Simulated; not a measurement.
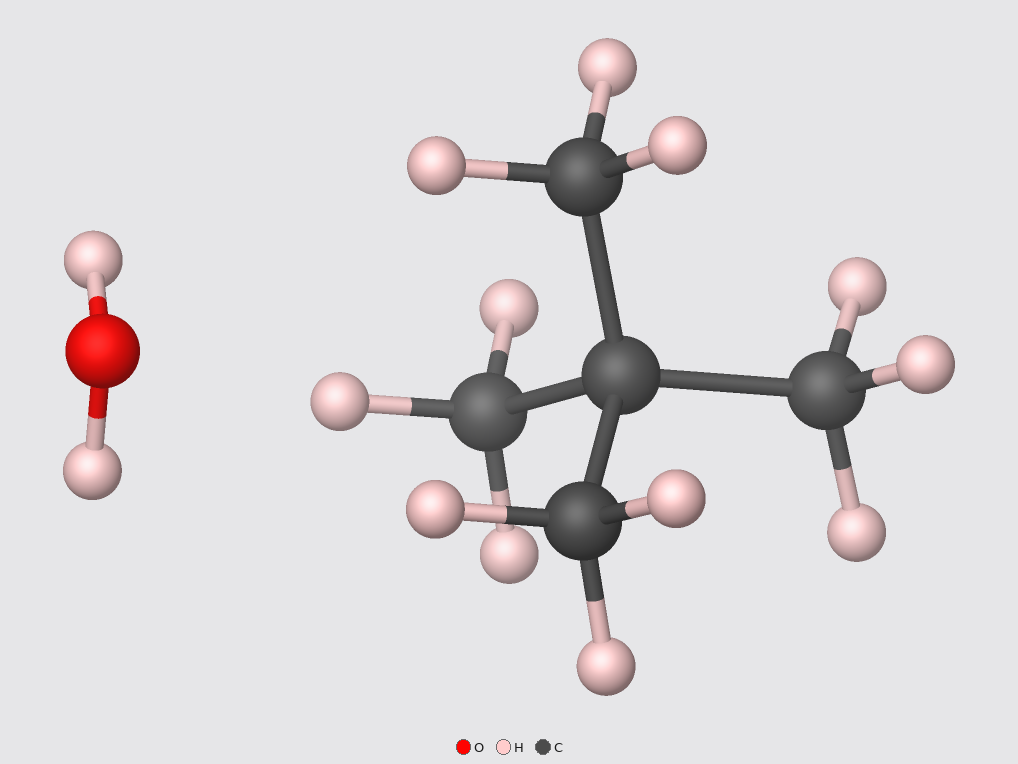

The computed structure is the end point of a PBE-D4/def2-SVP optimisation. No frequency run is at hand to confirm it as a minimum. Level of theory: RKS PBE-D4/def2-SVP.

What does the calculation give?

The species is C5H14O (`CC(C)(C)C.O`).
- dipole moment: 1.71 D
- dispersion correction: −36.9 kJ/mol

The run behind this (20 atoms in its input) needed 57 s on one NVIDIA H100 GPU, with 2 threads (processor not recorded). The GPU was shared, and the program was a development build.
